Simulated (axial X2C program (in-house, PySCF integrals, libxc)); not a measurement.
# Run report: RaBe, relativistic diatomic calculation

System: RaBe, single determinant with Ω = 0.
Method: HF, two-component X2C with atomic mean-field Coulomb and Gaunt terms, Ra dyall-cv3z, Be dyall-cv3z (cores contracted) (axial X2C program (in-house, PySCF integrals, libxc)).

The input:
```
{"zs": [88, 4], "q": 0, "bas": ["dyall-cv3z", "dyall-cv3z"], "levels": ["PBE0", "HF", "LDA"], "cc": true, "r0": 3.03, "thr": -2.0, "nmax": 90, "npts": 10, "nst": 2, "ntry": 6}
```

The line is the task of a batch: nuclear charges, charge, bases, the levels to run, a first guess of the distance and further settings. This report covers HF with spin-orbit coupling. The log is that of the reference distance 3.846 Å.

Hardware: 1 thread of Intel Xeon (Sapphire Rapids), 10 GiB of memory available, shared host.

Launched within a batch (the task file carries these settings):
```bash
python <driver script> task.json out
```

Output:
```
two-component X2C + atomic mean field  HF
basis functions 233  fitting functions 1187  grid points 5089
iter        total energy     max residual
   1     -25007.095033754     1.06e+00
   2     -25007.125417829     7.37e-03
   3     -25007.126148859     1.76e-03
   4     -25007.126287611     6.02e-04
   5     -25007.126338605     4.25e-04
   6     -25007.126363451     2.27e-04
   7     -25007.126372421     8.74e-05
   8     -25007.126373793     2.71e-05
   9     -25007.126373948     9.86e-06
  10     -25007.126373970     2.55e-06
  11     -25007.126373973     1.06e-06
  12     -25007.126373973     6.43e-07
converged
one-electron -34095.90654846  Coulomb 9510.14787537  exact exchange -443.77863158  xc functional 0.00000000  nuclear repulsion 48.43223563  atomic mean-field constant -26.02130493
correlated 12  virtual 280  natural virtual 90  E(MP2) -0.220410993  MP2 remainder -0.015810753
iter   CCSD correlation   residual
   1     -0.221269475   1.69e-01
   2     -0.232011231   7.87e-02
   3     -0.233170595   2.64e-02
   4     -0.233216479   9.49e-03
   5     -0.233285611   2.89e-03
   6     -0.233286841   1.35e-03
   7     -0.233283192   6.76e-04
   8     -0.233287682   3.28e-04
   9     -0.233285088   1.30e-04
  10     -0.233284840   5.43e-05
  11     -0.233284309   2.39e-05
  12     -0.233284230   1.29e-05
  13     -0.233284286   7.06e-06
  14     -0.233284319   3.82e-06
  15     -0.233284353   2.09e-06
  16     -0.233284360   9.16e-07
(T) -0.008491946187386377  T1 0.0253  D1 0.0595  max T2 0.102
```

The points of the curve:

```
R (Å)    E (hartree)  dipole (D; origin at the first atom, positive when the second is positive)  highest filled (eV)  lowest empty (eV)
3.500  −25007.120630                                                                        1.04                −4.23               0.18
3.615  −25007.123070                                                                        0.94                −4.26               0.19
3.731  −25007.124940                                                                        0.85                −4.29               0.21
3.846  −25007.126374                                                                        0.76                −4.32               0.22
3.981  −25007.127638                                                                        0.67                −4.34               0.23
4.115  −25007.128579                                                                        0.59                −4.37               0.24
4.288  −25007.129457                                                                        0.50                −4.40               0.25
```

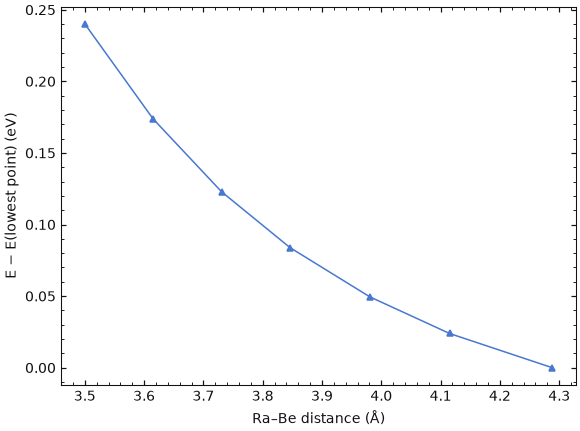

**Figure 1.** Energy at 7 bond lengths, for one set of occupations held fixed; the line joins the points. The lowest point is at 4.29 Å, the end of the range, so no minimum is bracketed. The whole curve lies above Ra + Be, so the molecule isn't bound against them at this level.

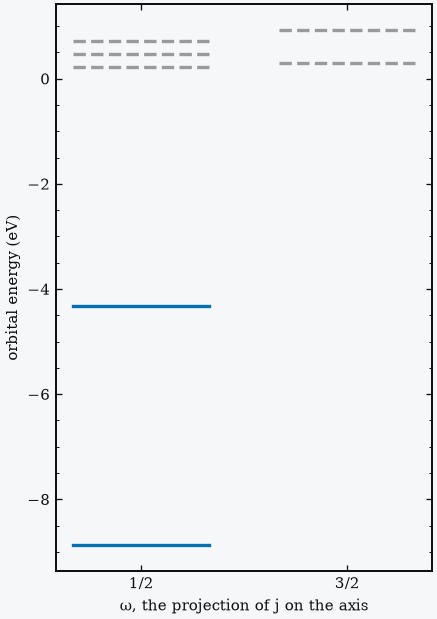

**Figure 2.** Orbital energies near the frontier at 3.85 Å, filled (solid) and empty (dashed); the Kramers partners at −ω are degenerate and not drawn. The highest filled spinor (1/2; 76 % Ra s, 16 % Be p) lies at −4.32 eV, the lowest empty one (1/2; 73 % Ra p, 25 % Be p) at 0.22 eV.

Key numbers:

| quantity | value |
| --- | --- |
| outcome | converged |
| wall time | 4 s |

Notes:

Hartree–Fock lacks correlation, so it usually binds too weakly. To bear in mind: 7 of the 10 points asked for were kept.
